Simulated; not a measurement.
# What other settings do to the phonons of Ti2CO2 monolayer

Aim: a phonon run on Ti2CO2 monolayer at the usual settings, then tests of other inputs against it.

Program: an electronic-structure code. Level of theory: DFT PBE, scalar-relativistic, plane waves, PAW; PAW set soft_1. Results are calculated unless marked as measured.

## 1. The structure

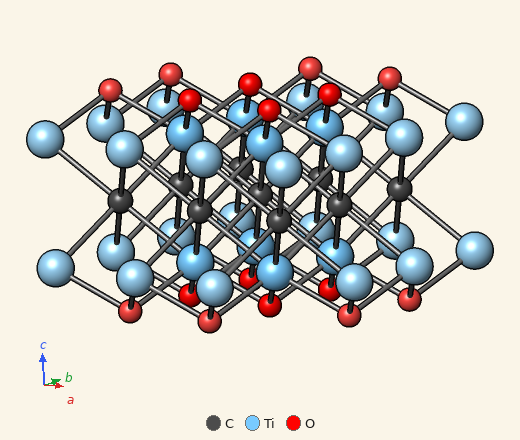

The starting structure, seen slightly off an axis (carbon dark grey, titanium blue, oxygen red). 2×2×1 cells are drawn. Some periodic images of atoms are drawn too.

The cell holds 5 atoms: 1 C, 2 Ti and 2 O. Cell: a = 3.029 Å, b = 3.029 Å, c = 32.600 Å, α = 90.0°, β = 90.0°, γ = 120.0°. Vacuum lies along c.

## 2. Linear response at the zone centre

The cell comes from relaxations at this level that are not shown. The zone centre comes first: it holds the modes that light can see, as far as symmetry allows. The response to a homogeneous field gives the Born charges and the dielectric tensor.

File input.yaml:

```yaml
crystal:
  lattice:
    - [3.0291224713, 0.0, 0.0]
    - [-1.5145612356, 2.6232970113, 0.0]
    - [0.0, 0.0, 32.6]
  atoms:
    - { symbol: C, position: [0.0, 0.0, 0.3067484663] }
    - { symbol: Ti, position: [0.3333333333, 0.6666666667, 0.3468405679] }
    - { symbol: Ti, position: [0.6666666667, 0.3333333333, 0.2666563646] }
    - { symbol: O, position: [0.6666666667, 0.3333333333, 0.374650916] }
    - { symbol: O, position: [0.3333333333, 0.6666666667, 0.2388460165] }
  periodic: [true, true, false]
kpoints:
  mp_grid: { grid: [18, 18, 1] }
hamiltonian:
  xc: pbe
  pseudopotentials: { kind: paw, paw: { folder: soft_1 } }
scf:
  occupations: { method: fixed }
output:
  eigenvalues: true
phonons:
  method: dfpt
  dielectric: true
```

On the command line:

```console
dft run input.yaml --threads 4 --pin off --max-ram 16384MiB --backend cpu --events-out ev --progress --plain --runs-dir out
```

Numbers of over 12 decimals in the logs are rounded to 6 here.

Output:

```text
Warning: phonons.dielectric: true without phonons.rigid_motions: the static dielectric tensor ε⁰ will be withheld (ε∞, Z* and the rows of modes are given); for a crystal or a slab, whose only rigid motions are the translations, set phonons.rigid_motions: translations
Warning: crystal.symmetry: narrowed to the stabiliser of the run's FFT grids — unitary ops 12 → 6. A phonons.method: dfpt run fills in the rows of the dynamical matrix that it does not solve by its symmetry operations, which is exact only for operations that map its FFT grids onto themselves: filled in by any other, the frequencies could depend on the order in which like atoms are typed, or, by more than the grids' own error, on where the crystal sits among the grids' points. Excluded: 6 operations. The run can therefore solve more perturbations, solve them on more k-points, or both, and cost more. [rest of the remark cut]
Engine: dft, aarch64-unknown-linux-gnu
Pseudopotentials: kind: paw
Pseudopotential: C, paw, valence charge 4, recommended cutoff 420 eV (normal), soft_1/C.paw
Pseudopotential: Ti, paw, valence charge 12, recommended cutoff 420 eV (normal), soft_1/Ti.paw
Pseudopotential: O, paw, valence charge 6, recommended cutoff 420 eV (normal), soft_1/O.paw
Functional definition: PBE
  parameter kappa = 0.804
  parameter beta = 0.066725
  exchange = pbe_x(kappa = kappa, mu = beta*pi^2/3)
  correlation = pbe_c(beta = beta)
Crystal: 5 atoms, lattice volume = 259.049 Å³
Basis set: ecut = 420 eV, 4993 PW (Γ), exchange–correlation on 48×48×450 points (8 copies of the dense FFT grid, shifted against one another)
Bands: 25, of which v1, the nominal top of the filled ones, is band 20 counted from 1 (19 counted from 0)
Symmetry: 12 space group operations
k-points: 91 of 324 (irreducible under 2 space group operations, time reversal used)
Non-local potential: C, projectors of the file, l = 0: 2, l = 1: 2, l = 2: 1
Non-local potential: Ti, projectors of the file, l = 0: 3, l = 1: 2, l = 2: 3, l = 3: 1
Non-local potential: O, projectors of the file, l = 0: 2, l = 1: 2, l = 2: 1
PAW form: soft (Blöchl's): semilocal exchange-correlation on the pseudo side does not see the compensation charge
PAW one-centre angular grid: C, 110 points (default); XC on 64 Gauss nodes
PAW one-centre angular grid: Ti, 590 points (default); XC on 64 Gauss nodes
PAW one-centre angular grid: O, 110 points (default); XC on 64 Gauss nodes
Initial density: superposition of atomic densities (neutral atoms: chi_scale 0, normalization atom)
Initial wavefunctions: pseudopotential atomic-orbital guess
Functional: x = pbe(κ = 0.804, μ = 0.219515), c = pbe(β = 0.066725)
SCF iter   1: F=—  HF=-6397.696458 eV  |F-HF|=—  |Δ(HF+E_count)|=         —  Δρ=1.01e-1  dr2=3.13e1  ethr=3.10e-3  ⟨swp⟩=7.4  Hψ=13221  notcnv=0  defer=218
preconditioner: auto → Resta (q_TF=auto, 1.998 Å⁻¹)  ε∞=2.0  [insulator: Δε(μ)=2.842 eV  Ē_g=11.195 eV  n_scr=20 (ndim 8)  ℏωp=11.3 eV  f_vac=0.756  ε∞_Penn≈2.0  vacuum switching on, ρ_ref=9.1e-3 e/Å³]
SCF iter   2: F=—  HF=-6395.142394 eV  |F-HF|=—  |Δ(HF+E_count)|=    2.55e0  Δρ=1.19e-1  dr2=4.03e1  ethr=3.10e-3  ⟨swp⟩=6.7  Hψ=8831  notcnv=0  defer=207
SCF iter   3: F=—  HF=-6390.743900 eV  |F-HF|=—  |Δ(HF+E_count)|=    4.40e0  Δρ=2.35e-2  dr2=1.68e0  ethr=3.10e-3  ⟨swp⟩=4.4  Hψ=7303  notcnv=0  defer=221
SCF iter   4: F=—  HF=-6390.466075 eV  |F-HF|=—  |Δ(HF+E_count)|=   2.78e-1  Δρ=1.13e-2  dr2=2.85e-1  ethr=3.10e-3  ⟨swp⟩=2.7  Hψ=4026  notcnv=0  defer=236
SCF iter   5: F=—  HF=-6390.469149 eV  |F-HF|=—  |Δ(HF+E_count)|=   3.07e-3  Δρ=9.21e-3  dr2=2.34e-1  ethr=7.12e-4  ⟨swp⟩=3.6  Hψ=5507  notcnv=0  defer=245
SCF iter   6: F=—  HF=-6390.438731 eV  |F-HF|=—  |Δ(HF+E_count)|=   3.04e-2  Δρ=4.99e-3  dr2=6.78e-2  ethr=5.86e-4  ⟨swp⟩=2.5  Hψ=3156  notcnv=0  defer=247
SCF iter   7: F=—  HF=-6390.430222 eV  |F-HF|=—  |Δ(HF+E_count)|=   8.51e-3  Δρ=6.15e-4  dr2=1.13e-3  ethr=1.70e-4  ⟨swp⟩=3.5  Hψ=4798  notcnv=0  defer=260
SCF iter   8: F=—  HF=-6390.430210 eV  |F-HF|=—  |Δ(HF+E_count)|=   1.24e-5  Δρ=2.93e-4  dr2=2.63e-4  ethr=2.83e-6  ⟨swp⟩=3.2  Hψ=4616  notcnv=0  defer=272
SCF iter   9: F=—  HF=-6390.430163 eV  |F-HF|=—  |Δ(HF+E_count)|=   4.66e-5  Δρ=8.05e-5  dr2=1.37e-5  ethr=6.57e-7  ⟨swp⟩=3.1  Hψ=3919  notcnv=0  defer=269
SCF iter  10: F=—  HF=-6390.430167 eV  |F-HF|=—  |Δ(HF+E_count)|=   3.28e-6  Δρ=2.13e-5  dr2=8.95e-7  ethr=3.43e-8  ⟨swp⟩=3.6  Hψ=5106  notcnv=0  defer=262
SCF iter  11: F=—  HF=-6390.430158 eV  |F-HF|=—  |Δ(HF+E_count)|=   8.18e-6  Δρ=5.08e-6  dr2=3.53e-8  ethr=2.24e-9  ⟨swp⟩=3.4  Hψ=4985  notcnv=0  defer=249
SCF iter  12: F=—  HF=-6390.430158 eV  |F-HF|=—  |Δ(HF+E_count)|=   9.88e-9  Δρ=2.55e-6  dr2=8.36e-9  ethr=8.83e-11  ⟨swp⟩=4.0  Hψ=5192  notcnv=0  defer=245
SCF iter  13: F=—  HF=-6390.430158 eV  |F-HF|=—  |Δ(HF+E_count)|=   1.96e-9  Δρ=6.68e-7  dr2=8.91e-10  ethr=2.09e-11  ⟨swp⟩=2.4  Hψ=3967  notcnv=0  defer=245
SCF iter  14: F=-6390.430158 eV  HF=-6390.430158 eV  |F-HF|=3.64e-11  |Δ(HF+E_count)|=  3.44e-10  Δρ=1.44e-7  dr2=4.21e-11  ethr=1.00e-12  ⟨swp⟩=21.7  Hψ=24193  notcnv=0
SCF 1 converged in 14 iterations: F = -6390.430158 eV  dr2 = 4.21e-11
  greatest PAW one-centre occupation: 0.999 electrons in one spin orbital (limit 2), on the Ti atom at site 2 (counted from 0), in its partial waves of l = 0
DFPT response loops at Γ: preconditioner auto → none (the input reference at scf.mixing.eps_inf says where Resta's filter doesn't serve); β = 0.50; Broyden in place of MSR1
── the response to a field inside a basis, on 20×20×1 k-points: an SCF that follows is theirs, and a resumed run solves both again ──
Bands: 21, of which v1, the nominal top of the filled ones, is band 20 counted from 1 (19 counted from 0)
k-points: 110
Initial density: handed on by an earlier stage of this run
Initial wavefunctions: pseudopotential atomic-orbital guess (no wavefunctions were taken with the density)
Eigensolver: Dense (110 Hₖ)
SCF iter   1: F=—  HF=-6390.419678 eV  |F-HF|=—  |Δ(HF+E_count)|=         —  Δρ=1.11e-4  dr2=7.67e-6  ethr=1.00e-1
preconditioner: auto → Resta (q_TF=auto, 1.998 Å⁻¹)  ε∞=3.2  [insulator: Δε(μ)=0.358 eV  Ē_g=7.631 eV  n_scr=20 (ndim 8)  ℏωp=11.3 eV  f_vac=0.775  ε∞_Penn≈3.2  vacuum switching on, ρ_ref=4.2e-3 e/Å³]
SCF iter   2: F=—  HF=-6390.419680 eV  |F-HF|=—  |Δ(HF+E_count)|=   2.24e-6  Δρ=5.56e-5  dr2=4.45e-6  ethr=1.92e-8
SCF iter   3: F=—  HF=-6390.419681 eV  |F-HF|=—  |Δ(HF+E_count)|=   1.19e-6  Δρ=4.33e-5  dr2=3.92e-6  ethr=1.11e-8
SCF iter   4: F=-6390.419680 eV  HF=-6390.419680 eV  |F-HF|=3.11e-8  |Δ(HF+E_count)|=   4.38e-7  Δρ=4.11e-6  dr2=5.90e-8  ethr=9.79e-9
SCF 1 converged in 4 iterations: F = -6390.419680 eV  dr2 = 5.90e-8
DFPT response loops at Γ: mixed as the last ones told, above
SCF converged after 14 iterations
Free energy (F): -6390.430158 eV
Harris-Foulkes:  -6390.430158 eV  (|F-HF|=3.64e-11)
Internal energy: -6390.430158 eV  (E = F + TS)
E sigma→0 (E₀):  -6390.430158 eV
Fermi energy:    -5.791781 eV
--- Per-component energies (eV) ---
  E_band       = -1034.867327
  E_kinetic    = 981.211830
  E_local      = -116515.122680  (includes V_loc(G=0)·N_el)
  E_nonlocal   = 244.279375
  E_hartree    = 57612.023759
  E_xc         = -424.495940
  E_vxc        = -534.257682  (∫ρ·V_xc dr)
  E_paw        = -2505.321369  (= ΣΔE_a)
  E_vpaw       = -435.027390  (= ΣTr[D̂ρ^β])
  E_aug_tail   = 0.001428  (compensation charges beyond the density's cutoff)
  E_ewald      = 54216.993439
  E_smearing   = -0.000000  (= −TS)
  E_closure    = 0.000000  (closes the sum)
  Σ components = -6390.430158   (vs F -6390.430158, Δ=0.00e0)
--- Band table (eV; the first three rows and the last of 91) ---
  k-point 0: bands = [... 16 lower, -10.2665, -6.9101, -5.7918, -5.7918, -5.1555, -5.1555, -4.3463, -4.3463, ... 1 higher]
  k-point 1: bands = [... 16 lower, -10.1813, -6.8490, -6.1968, -6.0574, -4.9846, -4.8883, -4.4615, -4.3377, ... 1 higher]
  k-point 2: bands = [... 16 lower, -9.9937, -6.9257, -6.7356, -6.4634, -4.9980, -4.5590, -4.3546, -4.2245, ... 1 higher]
  k-point 90: bands = [... 16 lower, -9.8763, -8.6809, -8.4884, -8.2062, -4.8087, -4.1279, -4.0076, -3.5500, ... 1 higher]
--- Phonons (Γ-DFPT): 10 representative perturbations + reference, on 91 of 324 k-points (Σ response iterations 56) ---
  ASR residual: 1.177e-4 → 0.000e0 eV/Å²; symmetrization residual: 4.729e-6 eV/Å²
  The last average, over the group as it would stand without the narrowing to the FFT grids, took up to 1.865e-6 eV/Å² of the zone centre's force constants
  ASR residual per site (eV/Å²): 1.18e-4 7.87e-5 7.16e-5 1.05e-4 1.05e-4
  Γ frequencies (cm⁻¹): 0.00 0.00 0.00 126.34 126.34 225.14 225.14 284.54 405.67 405.67 508.70 508.70 577.50 587.13 747.89
  ε∞ (high-frequency dielectric tensor):
        5.176273    -0.000000     0.000000
       -0.000000     5.176273    -0.000000
        0.000000    -0.000000     1.166484
  α∞ (the layer's polarisability for a field applied outside it; Å, Gaussian; ε∞ is over the cell's 32.600 Å):
       10.834194    -0.000000     0.000000
       -0.000000    10.834194    -0.000000
        0.000000    -0.000000     0.431896
  ε⁰ (static dielectric tensor): not given — the deck does not say what the cell's rigid motions are, and on a molecule in a box or a wire the rigid rotations would enter the sum over the modes at Γ. For a crystal or a slab, whose only rigid motions are the translations, set phonons.rigid_motions: translations.
  Born effective charges Z* (e; rows j = field, columns β = displacement):
    site 0:
        -5.76327    0.00000    0.00000
         0.00000   -5.76327    0.00000
         0.00000    0.00000   -0.23741
    site 1:
         7.01201   -0.00000    0.00000
        -0.00000    7.01201   -0.00000
         0.00000   -0.00000    0.44647
    site 2:
         7.01201   -0.00000    0.00000
        -0.00000    7.01201   -0.00000
         0.00000   -0.00000    0.44647
    site 3:
        -4.13038    0.00000   -0.00000
         0.00000   -4.13038    0.00000
        -0.00000    0.00000   -0.32776
    site 4:
        -4.13038    0.00000   -0.00000
         0.00000   -4.13038    0.00000
        -0.00000    0.00000   -0.32776
  Z* charge neutrality: 3.040e-3 e pre-enforcement
  solved inside a basis spanned on kpoints, on 20×20×1 k-points transformed towards the longest dipole: ε∞ is read to err by 2.6e-2, Z* by 2.7e-2 e (field_mesh: kpoints solves on kpoints); Z* is corrected for what the basis lacks
  optical modes at Γ without the LO–TO term, one row a degenerate level:
      ω (cm⁻¹)  modes    IR ((D/Å)²/amu)
        126.34      2             0.0000
        225.14      2           306.8182
        284.54      1             0.0000
        405.67      2             0.0000
        508.70      2            13.9768
        577.50      1             0.4480
        587.13      1             0.0000
        747.89      1             0.1623
```

Run time: 6 min. Hardware: 4 threads of Arm Neoverse V1, shared host; peak memory 2.8 GiB.

This run has no spin polarisation, although Ti can carry a moment.

This step gave:

| Property | Result |
| --- | --- |
| gap on the k-mesh | 0.3319 eV |
| sum-rule residual before enforcement | 1.18e-4 eV/Å² |
| miss of the charge sum rule | 0.003040 e |
| estimated error of the dielectric tensor | 0.02562 |
| estimated error of the Born charges | 0.02726 e |
| point group | -3m |
| area per atom | 1.589 Å² |
| highest optical mode at the zone centre (no LO-TO term) | 747.9 cm⁻¹ |
| lowest optical zone-centre mode | 126.3 cm⁻¹ |
| largest Born charge (third of the trace) | 4.824 e |

Without the LO-TO term. Patterns of degenerate modes are one choice out of their space. Modes at Γ, with each element's share of the kinetic energy:

```
mode  frequency (cm⁻¹)  symmetry  C %  Ti %  O %
   1               0.0  acoustic    9    69   23
   2               0.0  acoustic    9    69   23
   3               0.0  acoustic    9    69   23
   4             126.3        Eg    0    89   11
   5             126.3        Eg    0    89   11
   6             225.1        Eu   22    31   47
   7             225.1        Eu   22    31   47
   8             284.5       A1g    0    68   32
   9             405.7        Eg    0    11   89
  10             405.7        Eg    0    11   89
  11             508.7        Eu   70     0   30
  12             508.7        Eu   70     0   30
  13             577.5       A2u    1    23   77
  14             587.1       A1g    0    32   68
  15             747.9       A2u   91     9    1
```

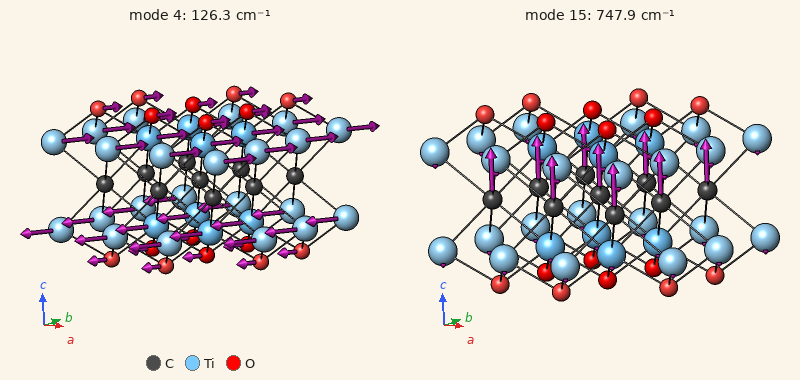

Displacement patterns of modes 4 and 15 at Γ; arrows are exaggerated. 2×2×1 cells are drawn. Some periodic images of atoms are drawn too.

Before it was imposed, the acoustic sum rule was missed by 1.2e-4 eV/Å² and the charge sum rule by 0.0030 e. Small misses are needed for a sound result but don't prove that mesh and cutoff are converged. The lowest optical mode is real, 126 cm⁻¹.

## 3. The dispersion

Stability and thermal properties need the whole zone. Linear response on a 4×4×1 q mesh gives force constants as far as a supercell of that size would, and the tensors from the zone-centre run are typed in so that the long-range dipole term is interpolated apart.

input.yaml, the sections that differ from step 2:

```yaml
kpoints:
  mp_grid: { grid: [20, 20, 1] }
phonons:
  method: dfpt
  qmesh: [4, 4, 1]
  temperatures: { t_max: 1000, t_step: 50 }
  qpath:
    path:
      - [0.0, 0.0, 0.0]
      - [0.5, 0.0, 0.0]
      - [0.33333333, 0.33333333, 0.0]
      - [0.0, 0.0, 0.0]
    npoints: 10
  isolated: true
  non_analytic_term:
    high_frequency_dielectric_tensor: [[5.1763, 0.0, 0.0], [0.0, 5.1763, 0.0], [0.0, 0.0, 1.1665]]
    born_effective_charges:
      - { species: C, tensor: [[-5.7633, 0.0, 0.0], [0.0, -5.7633, 0.0], [0.0, 0.0, -0.2374]] }
      - { species: Ti, tensor: [[7.012, 0.0, 0.0], [0.0, 7.012, 0.0], [0.0, 0.0, 0.4465]] }
      - { species: Ti, tensor: [[7.012, 0.0, 0.0], [0.0, 7.012, 0.0], [0.0, 0.0, 0.4465]] }
      - { species: O, tensor: [[-4.1304, 0.0, 0.0], [0.0, -4.1304, 0.0], [0.0, 0.0, -0.3278]] }
      - { species: O, tensor: [[-4.1304, 0.0, 0.0], [0.0, -4.1304, 0.0], [0.0, 0.0, -0.3278]] }
    source: "zone-centre run at this cell"
# crystal, hamiltonian, scf, output: as in step 2
```

Output:

```text
Warning: phonons: the dynamical matrix that this run interpolates holds no multipole term above the dipole-dipole one, and a site of this crystal is no centre of inversion, so its interpolated transverse optical and acoustic branches and sound speeds can stay off near Gamma, and the density of states and the thermodynamics with them. What a run solves at a wave vector of phonons.qpoints, Gamma apart, where the deck admits one, is free of this, and under fd what a larger phonons.supercell samples
[...]
Crystal: 5 atoms, lattice volume = 259.049 Å³
Basis set: ecut = 420 eV, 4993 PW (Γ), exchange–correlation on 48×48×450 points (8 copies of the dense FFT grid, shifted against one another)
Bands: 25, of which v1, the nominal top of the filled ones, is band 20 counted from 1 (19 counted from 0)
Symmetry: 12 space group operations
k-points: 44 of 400 (irreducible under 6 space group operations, time reversal used)
[...]
SCF iter   1: F=—  HF=-6397.696539 eV  |F-HF|=—  |Δ(HF+E_count)|=         —  Δρ=1.01e-1  dr2=3.13e1  ethr=3.10e-3  ⟨swp⟩=7.3  Hψ=6402  notcnv=0  defer=112
[...]
SCF iter  15: F=-6390.430236 eV  HF=-6390.430236 eV  |F-HF|=5.18e-11  |Δ(HF+E_count)|=  3.55e-11  Δρ=2.12e-8  dr2=1.16e-12  ethr=1.00e-12  ⟨swp⟩=21.0  Hψ=10483  notcnv=0
SCF 1 converged in 15 iterations: F = -6390.430236 eV  dr2 = 1.16e-12
[...]
NSCF: frozen V_eff on 44 k-points
[...]
DFPT response loops at q = (0, 0, 0) (fractional): preconditioner auto → none (the input reference at scf.mixing.eps_inf says where Resta's filter doesn't serve); β = 0.50; Broyden in place of MSR1
[...]
SCF converged after 15 iterations
Free energy (F): -6390.430236 eV
[...]
Internal energy: -6390.430236 eV  (E = F + TS)
E sigma→0 (E₀):  -6390.430236 eV
Fermi energy:    -5.791826 eV
[...]
--- Band table (eV; the first three rows and the last of 44) ---
  k-point 0: bands = [... 16 lower, -10.2665, -6.9101, -5.7918, -5.7918, -5.1554, -5.1554, -4.3462, -4.3462, ... 1 higher]
  k-point 1: bands = [... 16 lower, -10.1962, -6.8594, -6.1344, -6.0181, -5.0004, -4.9272, -4.4569, -4.3400, ... 1 higher]
  k-point 2: bands = [... 16 lower, -10.0347, -6.8030, -6.7212, -6.3836, -4.9778, -4.6051, -4.3905, -4.2681, ... 1 higher]
  k-point 43: bands = [... 16 lower, -9.8807, -8.9335, -8.6223, -8.5582, -4.6663, -4.2231, -4.2190, -3.4367, ... 1 higher]
--- Phonons (Γ-DFPT): 10 representative perturbations + reference (Σ response iterations 57) ---
  ASR residual: 2.326e-5 → 0.000e0 eV/Å²; symmetrization residual: 3.675e-6 eV/Å²
[...]
ASR residual per site (eV/Å²): 7.25e-6 2.29e-5 2.33e-5 2.00e-5 1.78e-5
[...]
--- Phonons (arbitrary-q DFPT): 4 irreducible q on the 4×4×1 mesh ---
  q = [0.0000, 0.0000, 0.0000] (star 1, of the zone-centre solve; hermiticity 2.87e-7, symmetrization 4.99e-11, taken by the last average 1.54e-7): -0.00 -0.00 0.00 126.39 126.39 226.35 226.35 284.54 405.71 405.71 508.80 508.80 577.51 587.10 747.89
  q = [0.0000, 0.2500, 0.0000] (star 6, 15 solved perturbations on 210 of 400 k-point pairs; hermiticity 4.37e-7, symmetrization 1.00e-10, taken by the last average 1.18e-7): 124.93 127.62 163.09 231.89 248.04 294.28 308.60 349.29 380.81 467.42 521.32 537.29 551.23 665.81 708.96
[...]
q = [0.2500, 0.2500, 0.0000] (star 6, 10 solved perturbations in 3050 linear systems a pass and spin channel, the states on 400 of 400 k-point pairs; hermiticity 1.99e-7, symmetrization 5.52e-11, taken by the last average 1.97e-7): 132.42 192.08 192.28 273.99 325.98 372.46 398.03 407.35 418.33 426.99 506.47 513.37 583.57 651.48 669.28
  sum rule: each row above includes the acoustic sum rule's correction from the zone centre's row sums; it moved no ω² by more than (0.58 cm⁻¹)²
  mesh force constants: q→R imaginary residual 2.69e-18; ASR residual 2.326e-5 → 0.000e0 eV/Å²; symmetrization residual 1.776e-14 eV/Å²
  interpolated dispersion: 31 rows × 15 modes
  density of states and harmonic sums: on the 24×24×1 q-mesh, interpolated from the force constants of a 4×4×1 supercell (with the dipole–dipole term of supplied tensors)
  largest difference from the sums on the solved wave vectors: F 3.54e-2 eV, S 5.14e-5 and C_V 1.54e-5 eV/K
  zero-point energy: 0.362228 eV/cell   skipped modes (ω ≤ 0): 3   left out of the sums: 3.47e-4 of the cell's modes: C_V's classical limit lies that fraction below 3 k_B per atom; for a crystal, a wire or a layer, F and S can be off by more, and a phonons.interpolated_qmesh denser along its periods is the remedy for the sampling
```

Wall time 33 min (4 threads); peak memory 5.4 GiB; 2.2 h of CPU time.

This step gave:

```yaml
sum_rule_residual_before_enforcement: 2.33e-5 eV/Å²
lowest_frequency_on_the_path: 0 cm⁻¹
highest_frequency_on_the_path_or_at_a_solved_wavevector: 747.9 cm⁻¹
mean_frequency: 388.3 cm⁻¹
lowest_optical_zone_centre_mode: 126.4 cm⁻¹
lowest_mode_on_the_q_mesh_acoustic_modes_at_gamma_apart: 124.9 cm⁻¹
zero_point_energy_per_atom: 72.45 meV
heat_capacity_at_300_k: 18.43 J/(mol atoms K)
vibrational_entropy_at_300_k: 16.29 J/(mol atoms K)
```

Frequencies (cm⁻¹) solved at each irreducible wavevector; negative means imaginary. Frequencies by wavevector, by row:

```
q in reciprocal lattice units  star  mode 1  mode 2  mode 3  mode 4  mode 13  mode 14  mode 15
                        0 0 0     1       0       0       0   126.4    577.5    587.1    747.9
                     0 0.25 0     6   124.9   127.6   163.1   231.9    551.2    665.8      709
                     0 -0.5 0     3   157.1     159   177.3     180    547.8    623.9    702.7
                  0.25 0.25 0     6   132.4   192.1   192.3     274    583.6    651.5    669.3
```

Symmetry leaves 4 wavevectors to solve. The lowest mode among them, the acoustic zeros apart, lies at q = (0, 0.25, 0) and is real, 125 cm⁻¹.

(Continued in part 2 of 2.)

[Logs are printed without paths, hosts, clocks, repeated set-up lines and the standing remarks that a program may print on its own settings, such as how far it seeks lower states.]

[Hosts, paths, dates, database ids (printed as entryN), source tags and the programs' standing remarks are cut or masked in the printed files.]
